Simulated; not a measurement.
## SnS (puckered): band edges against the vacuum level

Aim: where the band edges of SnS (puckered) lie below the vacuum, level by level.

Calculated with an electronic-structure code; density functionals and G0W0, plane waves, PAW, Coulomb interaction cut off across the vacuum.

## (1) The starting structure

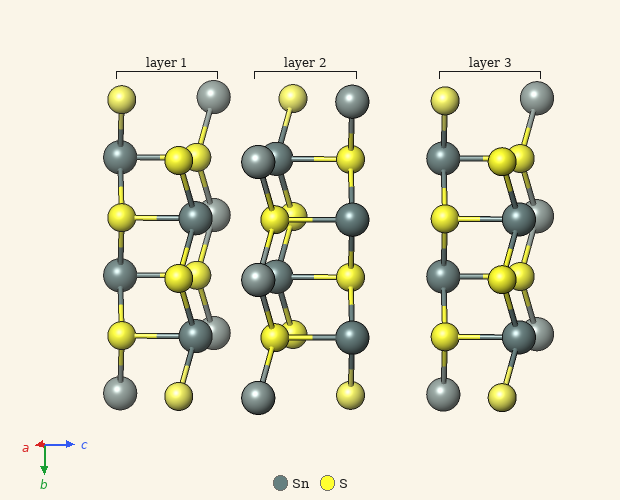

The cell as given, from the side, with the c axis across the page (tin teal, sulfur yellow). 1×2×1 cells are drawn. Some periodic images of atoms are drawn too.

The cell holds 12 atoms: 6 Sn and 6 S. Cell: a = 4.264 Å, b = 4.019 Å, c = 51.300 Å, α = 90.0°, β = 90.0°, γ = 90.0°. Regions: layer 1, 4 atoms (2 Sn and 2 S); layer 2, 4 atoms (2 Sn and 2 S); layer 3, 4 atoms (2 Sn and 2 S). Vacuum lies along c.

The structure was relaxed with PBE-D3(BJ). The runs that relaxed it are not among those shown. The default PAW set here is soft_2. Its files were made with PBE. The Coulomb interaction is cut off across the vacuum.

## (2) PBE, 4×6×1 mesh

The cheap functional maps the bands first; the places of the edges decide which points the dearer methods must see.

This step: DFT, PBE, plane waves, PAW.

File input.yaml:

```yaml
crystal:
  lattice:
    - [4.2639620041, 0.0, 0.0]
    - [0.0, 4.0191213987, 0.0]
    - [0.0, 0.0, 51.3]
  atoms:
    - { symbol: Sn, position: [0.1039745906, 0.25, 0.3632162494] }
    - { symbol: Sn, position: [0.6094063758, 0.75, 0.4199363656] }
    - { symbol: S, position: [0.5243604677, 0.75, 0.3693505101] }
    - { symbol: S, position: [0.0250223334, 0.25, 0.4136603584] }
    - { symbol: Sn, position: [0.8941586969, 0.75, 0.5285210091] }
    - { symbol: Sn, position: [0.3941586969, 0.25, 0.4714789909] }
    - { symbol: S, position: [0.4830775357, 0.25, 0.5223380763] }
    - { symbol: S, position: [0.9830775357, 0.75, 0.4776619237] }
    - { symbol: Sn, position: [0.1094063758, 0.25, 0.5800636344] }
    - { symbol: Sn, position: [0.6039745906, 0.75, 0.6367837506] }
    - { symbol: S, position: [0.5250223334, 0.75, 0.5863396416] }
    - { symbol: S, position: [0.0243604677, 0.25, 0.6306494899] }
  periodic: [true, true, false]
kpoints:
  mp_grid: { grid: [4, 6, 1] }
  band_path:
    path: [[0, 0, 0], [0.5, 0, 0], [0.5, 0.5, 0], [0, 0.5, 0], [0, 0, 0]]
    npoints: 10
hamiltonian:
  xc: pbe
scf:
  occupations: { method: fermi_dirac, width: 0.02 }
  n_extra_bands: 8
output:
  eigenvalues: true
  write_density: true
  write_potential: true
  elf: true
  volumetric_format: npy
```

Command:

```console
$ dft run input.yaml --threads 3 --pin off --max-ram 92160MiB --backend cuda --events-out ev --progress --plain --runs-dir out --devices 1 --max-vram 13GiB  # rebuilt from the run's record
```

Numbers of over 12 decimals in the logs are rounded to 6 here.

Log:

```text
scf.n_extra_bands = 8 over 60 filled bands (N_el = 120.0): the run solves 68 bands
GPUs: using 1 of 1 available (devices: 1).
Engine: dft, x86_64-unknown-linux-gnu
Pseudopotentials: kind: paw
Pseudopotential: Sn, paw, valence charge 14, recommended cutoff 420 eV (normal), Sn.paw
Pseudopotential: S, paw, valence charge 6, recommended cutoff 420 eV (normal), S.paw
Functional definition: PBE
  parameter kappa = 0.804
  parameter beta = 0.066725
  exchange = pbe_x(kappa = kappa, mu = beta*pi^2/3)
  correlation = pbe_c(beta = beta)
device memory: the entry about to start is reckoned to put 7.3 GiB on a device that reports 37.6 GiB free (of which the cap on the GPU budget leaves the run 13.0 GiB)
GPU FFT provider: cuFFT
GPU libraries: cuBLAS 13.8.2, cuFFT 12.4.0, cuSOLVER 12.3.4
Crystal: 12 atoms, lattice volume = 879.148 Å³
Basis set: ecut = 420 eV, 17165 PW (Γ)
Bands: 68, of which v1, the nominal top of the filled ones, is band 60 counted from 1 (59 counted from 0)
Symmetry: 4 space group operations
Space group: Pmn21 (ITA 31), of the structure as read, at distance tolerance 9.6e-5 Å
k-points: 12 of 24 (time reversal used)
Non-local potential: Sn, projectors of the file, l = 0: 2, l = 1: 2, l = 2: 2, l = 3: 2
Non-local potential: S, projectors of the file, l = 0: 2, l = 1: 2, l = 2: 2
PAW form: soft (Blöchl's): semilocal exchange-correlation on the pseudo side does not see the compensation charge
PAW one-centre angular grid: Sn, 590 points (default); XC on 64 Gauss nodes
PAW one-centre angular grid: S, 110 points (default); XC on 64 Gauss nodes
Initial density: superposition of atomic densities (neutral atoms: chi_scale 0, normalization atom), corrected by the library's trained network
Initial wavefunctions: pseudopotential atomic-orbital guess
GPU buffer pool allocated for 291600 grid points (all kernels)
GPU transforms: local potential and band sums: pruned to the plane-wave sphere, on 30×27×360
Functional: x = pbe(κ = 0.804, μ = 0.219515), c = pbe(β = 0.066725)
SCF iter   1: F=—  HF=-41562.869648 eV  |F-HF|=—  |Δ(HF+E_count)|=         —  Δρ=9.90e-4  dr2=3.03e-2  ethr=1.77e-3  ⟨swp⟩=12.8  Hψ=4821  notcnv=0  defer=1
preconditioner: auto → Resta (q_TF=auto, 1.958 Å⁻¹)  ε∞=1.8  [insulator: Δε(μ)=0.958 eV  Ē_g=15.759 eV  σ=0.020 eV  W_gap=1.00  n_scr=110 (ndim 8)  ℏωp=13.7 eV  f_vac=0.651  D(μ)=0.00/eV (n_scr^D=0)  ε∞_Penn≈1.8  vacuum switching on, ρ_ref=1.8e-2 e/Å³]
SCF iter   2: F=—  HF=-41562.873180 eV  |F-HF|=—  |Δ(HF+E_count)|=   3.53e-3  Δρ=7.39e-4  dr2=7.54e-2  ethr=2.52e-5  ⟨swp⟩=5.7  Hψ=2396  notcnv=0  defer=33
SCF iter   3: F=—  HF=-41562.867090 eV  |F-HF|=—  |Δ(HF+E_count)|=   6.09e-3  Δρ=3.44e-4  dr2=6.03e-3  ethr=2.52e-5  ⟨swp⟩=3.8  Hψ=1161  notcnv=0  defer=33
SCF iter   4: F=—  HF=-41562.866738 eV  |F-HF|=—  |Δ(HF+E_count)|=   3.53e-4  Δρ=1.60e-4  dr2=2.41e-4  ethr=5.03e-6  ⟨swp⟩=2.9  Hψ=1109  notcnv=0  defer=33
SCF iter   5: F=—  HF=-41562.866833 eV  |F-HF|=—  |Δ(HF+E_count)|=   9.54e-5  Δρ=5.37e-5  dr2=2.30e-5  ethr=2.00e-7  ⟨swp⟩=3.8  Hψ=1887  notcnv=0  defer=33
SCF iter   6: F=—  HF=-41562.867442 eV  |F-HF|=—  |Δ(HF+E_count)|=   6.09e-4  Δρ=1.49e-5  dr2=3.06e-6  ethr=1.92e-8  ⟨swp⟩=2.8  Hψ=1652  notcnv=0  defer=33
SCF iter   7: F=—  HF=-41562.867443 eV  |F-HF|=—  |Δ(HF+E_count)|=   8.26e-7  Δρ=5.43e-6  dr2=8.44e-7  ethr=2.55e-9  ⟨swp⟩=3.2  Hψ=1806  notcnv=0  defer=33
SCF iter   8: F=-41562.867443 eV  HF=-41562.867443 eV  |F-HF|=4.21e-8  |Δ(HF+E_count)|=   5.34e-8  Δρ=2.57e-6  dr2=7.27e-8  ethr=8.33e-11  ⟨swp⟩=12.8  Hψ=3867  notcnv=0
SCF 1 converged in 8 iterations: F = -41562.867443 eV  dr2 = 7.27e-8
[...]
device memory: the entry about to start is reckoned to put 5.4 GiB on a device that reports 37.7 GiB free (of which the cap on the GPU budget leaves the run 12.9 GiB)
NSCF: frozen V_eff on 41 k-points
WARN: The output density's exchange-correlation potential varies sharply where the density is thin. Do not read a vacuum level from v_tot or v_xc, or from such a field of the output density. On a cell that repeats whose density bears no net charge and no dipole along the vacuum's axis use v_es (v_loc + v_h of the components); under efield.dipole_correction with no amplitude use v_es + v_field, which holds any externa [...]
SCF converged after 8 iterations
Free energy (F): -41562.867443 eV
Harris-Foulkes:  -41562.867443 eV  (|F-HF|=4.21e-8)
Internal energy: -41562.867443 eV  (E = F + TS)
E sigma→0 (E₀):  -41562.867443 eV
Fermi energy:    -3.888304 eV
--- Per-component energies (eV) ---
  E_band       = -2117.204752
  E_kinetic    = 1751.741732
  E_local      = -563304.244715  (includes V_loc(G=0)·N_el)
  E_nonlocal   = -24.637622
  E_hartree    = 281348.698427
  E_xc         = -2881.362153
  E_vxc        = -1102.966284  (∫ρ·V_xc dr)
  E_paw        = -28403.411060  (= ΣΔE_a)
  E_vpaw       = -2134.512369  (= ΣTr[D̂ρ^β])
  E_aug_tail   = 0.000007  (compensation charges beyond the density's cutoff)
  E_ewald      = 269950.347940
  E_smearing   = -0.000000  (= −TS)
  E_closure    = -0.000000  (closes the sum)
  Σ components = -41562.867443   (vs F -41562.867443, Δ=0.00e0)
--- Band table (eV; the first three rows and the last of 12) ---
  k-point 0: bands = [... 56 lower, -6.1351, -5.0422, -4.8506, -4.8445, -3.2744, -2.3470, -1.4364 (-1.4364°), -1.4298 (-1.4298°), ... 4 higher]
  k-point 1: bands = [... 56 lower, -5.5571, -5.0187, -4.9587, -4.8461, -3.0426, -2.1734, -2.1107, -1.6357 (-1.6357°), ... 4 higher]
  k-point 2: bands = [... 56 lower, -5.2201, -5.1865, -4.8544, -4.5914, -3.4040, -2.9949, -2.4670, -2.4180, ... 4 higher]
  k-point 11: bands = [... 56 lower, -6.0749, -6.0749, -5.8533, -5.8533, -1.5863, -1.5863, -1.3838, -1.3838, ... 4 higher]
  ° read free of the cell's end (the report's vacuum.weakly_bound_levels)
```

Run time: 11 s. Hardware: 1 × NVIDIA H100 80GB HBM3 (shared by 6 runs) with 3 threads of AMD EPYC 7R13 (Zen 3), shared host; peak memory 1.3 GiB.

Reading the cycles: dr2 is the Hartree energy of the density residual (eV), the measure of convergence; HF is the Harris–Foulkes estimate of the energy, which meets the free energy F at convergence.

Numbers from this step:

* filled bands: 60
* gap: 0.9182 eV
* valence top at: k = (0.450, 0.000, 0.000)
* conduction bottom at: k = (0.000, 0.333, 0.000)
* least direct gap: 1.187 eV
* cell height: 51.3 Å
* thickness between outer atoms: 14.03 Å
* ionisation potential (top face): 4.322 eV
* electron affinity (top face): 3.404 eV

The gap is indirect, with the least direct gap 0.27 eV higher.

The planar mean of the electrostatic potential energy oscillates, so the rows of the table below give means over windows of 2.78 Å about each position, cut where the curve ends. Its maxima inside the range that stand out by 2 % of the span (Å: eV): -5.6: -2.29, -2.9: -2.14, 0.0: -2.26, 2.9: -2.14, 5.6: -2.29. Its minima: -6.6: -11.0, -4.6: -11.0, -1.0: -11.0, 1.0: -11.0, 4.6: -11.0, 6.6: -11.0.

The planar mean of the electrostatic potential energy by height above the sheet's middle; means over each step:

```csv
height above the sheet's middle (Å),planar mean of the electrostatic potential energy (eV)
-12.57,-7.5e-5
-9.79,-0.119
-7.02,-6.40
-4.24,-6.60
-1.46,-6.59
1.32,-6.61
4.10,-6.59
6.88,-6.46
9.66,-0.171
12.44,-1.0e-4
```

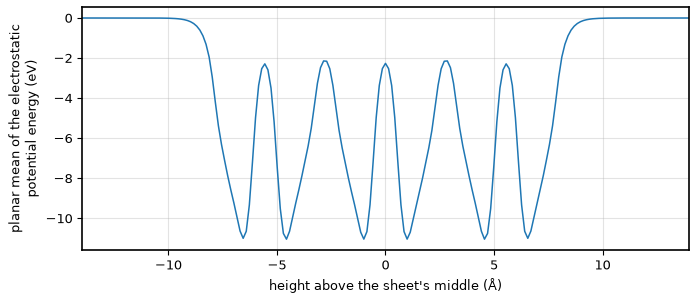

Planar mean of the electrostatic potential energy against height above the sheet's middle.

## (3) HSE06, 4×6×1 mesh

HSE06 mixes in a quarter of exact exchange at short range. Exchange couples all pairs of k points, which makes a full band path dear, so levels are read on the mesh and at chosen points.

This step: DFT, HSE06, plane waves, PAW.

Changes to input.yaml since step 2:

```diff
@@ -22,8 +22,14 @@
   band_path:
-    path: [[0, 0, 0], [0.5, 0, 0], [0.5, 0.5, 0], [0, 0.5, 0], [0, 0, 0]]
-    npoints: 10
+    path:
+      - [0.0, 0.0, 0.0]
+      - [0.5, 0.0, 0.0]
+      - [0.5, 0.5, 0.0]
+      - [0.0, 0.5, 0.0]
+      - [0.45, 0.0, 0.0]
+      - [0.0, 0.3333333333, 0.0]
+    npoints: 1
 hamiltonian:
-  xc: pbe
+  xc: hse06
 scf:
-  occupations: { method: fermi_dirac, width: 0.02 }
+  occupations: { method: fixed }
   n_extra_bands: 8
@@ -31,5 +37 @@
   eigenvalues: true
-  write_density: true
-  write_potential: true
-  elf: true
-  volumetric_format: npy
```

Log:

```text
[...]
GPUs: using 1 of 1 available (devices: 1).
[...]
davidson cushion auto → on  (no smearing: the cushion is to keep the highest requested band from converging to the state above it; pin scf.eigensolver.cushion to override)
[...]
GPU FFT provider: cuFFT
GPU libraries: cuBLAS 13.8.2, cuFFT 12.4.0, cuSOLVER 12.3.4
Crystal: 12 atoms, lattice volume = 879.148 Å³
Basis set: ecut = 420 eV, 17165 PW (Γ)
Bands: 68, of which v1, the nominal top of the filled ones, is band 60 counted from 1 (59 counted from 0)
[... 1 set-up line left out ...]
[...]
k-points: 12 of 24 (time reversal used)
[...]
GPU buffer pool allocated for 291600 grid points (all kernels)
[...]
SCF iter   1: F=—  HF=-41562.846869 eV  |F-HF|=—  |Δ(HF+E_count)|=         —  Δρ=1.27e-3  dr2=4.07e-2  ethr=1.77e-3  ⟨swp⟩=9.7  Hψ=3839  notcnv=0
[...]
NSCF: frozen V_eff on 6 k-points
hybrid SCF converged: 2 outer / 12 inner (+7 warm-up), last move |dexx| = 1.02e-5 eV, tail = 3.57e-7 eV
Stability not checked: this state was not tested for a lower state beside it, because the functional holds exact exchange (a hybrid, or Hartree-Fock), whose exchange loop this test does not read (fock_operator; see scf.lower_state_search)
Free energy (F): -41590.306794 eV
Frozen-core exchange: fock
[...]
Internal energy: -41590.306794 eV  (E = F + TS)
E sigma→0 (E₀):  -41590.306794 eV
Fermi energy:    -4.583383 eV
[...]
--- Band table (eV; the first three rows and the last of 12) ---
  k-point 0: bands = [... 56 lower, -6.6740, -5.5216, -5.2929, -5.2901, -3.0959, -2.1213, -1.1733, -1.1695, ... 4 higher]
  k-point 1: bands = [... 56 lower, -5.9959, -5.4926, -5.3782, -5.2453, -2.8397, -1.9383, -1.8768, -1.3657, ... 4 higher]
  k-point 2: bands = [... 56 lower, -5.6588, -5.6171, -5.2282, -4.9108, -3.2466, -2.8238, -2.2414, -2.1601, ... 4 higher]
  k-point 11: bands = [... 56 lower, -6.6703, -6.6703, -6.4262, -6.4262, -1.3070, -1.3070, -1.0829, -1.0829, ... 4 higher]
  the weakly bound empty levels are not read free of the cell's end (exact_exchange)
```

Elapsed: 2 min, on 1 × NVIDIA H100 80GB HBM3 (shared by 6 runs) with 3 threads; peak memory 2.6 GiB; 3.1 min of CPU time.

This step gave:

```
gap                             : 1.293 eV
valence top at                  : k = (0.450, 0.000, 0.000)
conduction bottom at            : k = (0.000, 0.333, 0.000)
least direct gap                : 1.659 eV
cell height                     : 51.3 Å
thickness between outer atoms   : 14.03 Å
ionisation potential (top face) : 4.539 eV
electron affinity (top face)    : 3.247 eV
exact-exchange fraction         : 0.25
```

The gap stands +0.37 eV against PBE.

## (4) G0W0@PBE, 765 bands, 6×6×1 mesh

Now the one-shot GW correction: screening in the RPA, then the self-energy of the levels asked for.

This step: G0W0 on PBE, plane waves, PAW.

Changes to input.yaml since step 3:

```diff
@@ -20,18 +20,12 @@
 kpoints:
-  mp_grid: { grid: [4, 6, 1] }
-  band_path:
-    path:
-      - [0.0, 0.0, 0.0]
-      - [0.5, 0.0, 0.0]
-      - [0.5, 0.5, 0.0]
-      - [0.0, 0.5, 0.0]
-      - [0.45, 0.0, 0.0]
-      - [0.0, 0.3333333333, 0.0]
-    npoints: 1
+  mp_grid: { grid: [6, 6, 1] }
 hamiltonian:
-  xc: hse06
+  xc: pbe
 scf:
   occupations: { method: fixed }
-  n_extra_bands: 8
-output:
-  eigenvalues: true
+gw:
+  n_empty_bands: 705
+  ecut_chi: 50
+  qp_bands: [v4, c4]
+  qp_kpoints: band_edges
+  screening: { model: contour_deformation }
```

Log:

```text
GPUs: using 1 of 1 available (devices: 1).
[...]
GPU FFT provider: cuFFT
GPU libraries: cuBLAS 13.8.2, cuFFT 12.4.0, cuSOLVER 12.3.4
Crystal: 12 atoms, lattice volume = 879.148 Å³
Basis set: ecut = 420 eV, 17165 PW (Γ)
Bands: 72, of which v1, the nominal top of the filled ones, is band 60 counted from 1 (59 counted from 0)
[... 1 set-up line left out ...]
[...]
k-points: 16 of 36 (time reversal used)
[...]
0    64     -1.4336    -6.9765    -3.7604   -11.0515  0.7563    -1.1160    -1.1190  root
[...]
12    61     -2.9117    -9.0398    -2.9731   -12.3799  0.7611    -2.5414    -2.5447  root
    12    62     -2.9117    -9.0398    -2.9731   -12.3799  0.7611    -2.5414    -2.5447  root
    12    63     -2.6381    -8.9431    -3.0341   -12.3984  0.7520    -2.2117    -2.2169  root
    12    64     -2.6381    -8.9431    -3.0341   -12.3984  0.7520    -2.2117    -2.2169  root
[key lines of the parts left out:]
SCF converged after 8 iterations
Free energy (F): -41562.851666 eV
Fermi energy:    -4.375708 eV
```

Elapsed: 3.6 min, on 1 × NVIDIA H100 80GB HBM3 (shared by 6 runs) with 3 threads; peak memory 6.4 GiB; 6 min of CPU time.

Numbers from this step:

* bands summed: 765
* plane waves in the screening matrix: 751
* G0W0 gap on the mesh: 1.242 eV
* k of the valence top: -0.5, 0, 0
* k of the conduction bottom: 0, 0.3333, 0
* starting gap on the mesh: 0.9684 eV
* least direct G0W0 gap on the computed points: 1.557 eV

The gap on the mesh goes from 0.97 eV to 1.24 eV, a correction of +0.27 eV. Between the two edge states, bare exchange in place of the xc potential would open the gap by 3.71 eV, and correlation takes back 3.43 eV. The start differs from the 0.92 eV found before because this mesh misses an edge.

## (5) G0W0@PBE, 1764 bands, 6×6×1 mesh

Another rung: the empty bands reach about as high as the screening cutoff, so the two stay in balance.

Changes to input.yaml since step 4:

```diff
@@ -25,5 +25,6 @@
   occupations: { method: fixed }
+  convergence: { dr2_threshold: 1.0e-10 }
 gw:
-  n_empty_bands: 705
-  ecut_chi: 50
+  n_empty_bands: 1704
+  ecut_chi: 90.0
   qp_bands: [v4, c4]
```

Log:

```text
GPUs: using 1 of 1 available (devices: 1).
[...]
GPU FFT provider: cuFFT
GPU libraries: cuBLAS 13.8.2, cuFFT 12.4.0, cuSOLVER 12.3.4
Crystal: 12 atoms, lattice volume = 879.148 Å³
Basis set: ecut = 420 eV, 17165 PW (Γ)
Bands: 72, of which v1, the nominal top of the filled ones, is band 60 counted from 1 (59 counted from 0)
[... 1 set-up line left out ...]
[...]
k-points: 16 of 36 (time reversal used)
[...]
0    64     -1.4336    -6.9766    -3.9305   -11.0515  0.7542    -1.2888    -1.2892  root
[...]
12    61     -2.9118    -9.0397    -3.1953   -12.3799  0.7583    -2.7665    -2.7670  root
    12    62     -2.9118    -9.0397    -3.1953   -12.3799  0.7583    -2.7665    -2.7670  root
    12    63     -2.6382    -8.9432    -3.2472   -12.3985  0.7490    -2.4290    -2.4301  root
    12    64     -2.6382    -8.9432    -3.2472   -12.3985  0.7490    -2.4290    -2.4301  root
[key lines of the parts left out:]
SCF converged after 11 iterations
Free energy (F): -41562.851666 eV
Fermi energy:    -4.375786 eV
```

Wall time 13 min (1 × NVIDIA H100 80GB HBM3 (shared by 6 runs) with 3 threads); peak memory 16 GiB; 20 min of CPU time.

Numbers from this step:

```
bands summed                                 : 1764
plane waves in the screening matrix          : 1699
G0W0 gap on the mesh                         : 1.358 eV
k of the valence top                         : -0.5, 0, 0
k of the conduction bottom                   : 0, 0.3333, 0
starting gap on the mesh                     : 0.9684 eV
least direct G0W0 gap on the computed points : 1.658 eV
```

Against the run with 6×6×1 mesh, 705 empty bands, screening to 50 eV, the gap moves by +0.12 eV.

## (6) Edges on one scale

Energies in eV below the vacuum level of the top face. Times are wall times on 1 × NVIDIA H100 80GB HBM3 (shared by 6 runs) with 3 threads of AMD EPYC 7R13 (Zen 3), shared host, good to a factor of about two.

```csv
level,mesh,ionisation potential,electron affinity,difference,time
PBE,4×6×1,4.32,3.40,0.92,11 s
HSE06,4×6×1,4.54,3.25,1.29,2 min
"G0W0@PBE, 765 bands",6×6×1,4.32,3.08,1.24,3.6 min
"G0W0@PBE, 1764 bands",6×6×1,4.64,3.28,1.36,13 min
```

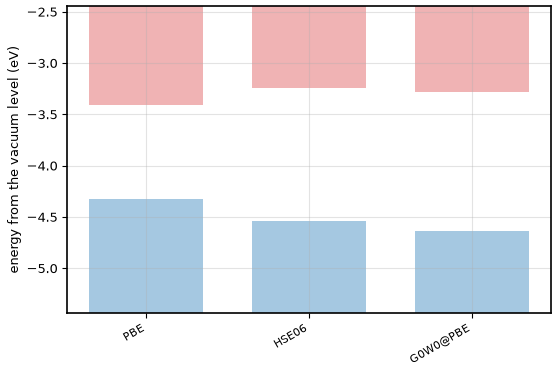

Valence (lower) and conduction (upper) bands against the vacuum level.

## (7) Summary of results

| Property | Result |
| --- | --- |
| PBE | IP 4.32 eV, EA 3.40 eV |
| HSE06 | IP 4.54 eV, EA 3.25 eV |
| G0W0@PBE, 1764 bands (short of the band limit) | IP 4.64 eV, EA 3.28 eV |
| estimated G0W0 limit | IP 4.88 eV, EA 3.43 eV |
| known limits | not at the basis limit; coarse mesh for a sheet; no spin-orbit coupling |

In words: From 765 to 1764 bands the ionisation potential grows by +0.31 eV while the gap changes by +0.12 eV. A line in one over the bands estimates limits of 4.88 eV and 3.43 eV. The 6×6×1 mesh misses a band edge: over a band path and the mesh of a run apart the PBE gap is 0.92 eV, so the G0W0 gap over the zone may lie about 0.05 eV below its value on the mesh. Absolute G0W0 levels, the valence edge above all, usually converge more slowly with bands than the gap, and all values hold for this one mesh. The mesh in the plane is coarse for a sheet; gap and any exciton binding can still move on denser ones. The many-body steps are scalar-relativistic: spin-orbit coupling is not in them.

[Paths, hosts, dates, memory and timing lines, banners, echoed tables and standing remarks are left out of the program output.]

[Logs are printed without paths, hosts, clocks, repeated set-up lines and the standing remarks that a program may print on its own settings, such as how far it seeks lower states.]

[Runs of the session that timed out or met a known fault of the program may be left out.]

[Cells called generated may have been cut or substituted from an entry of the Crystallography Open Database or the Materials Project.]

[Hosts, paths, dates, database ids (printed as entryN), source tags and the programs' standing remarks are cut or masked in the printed files.]
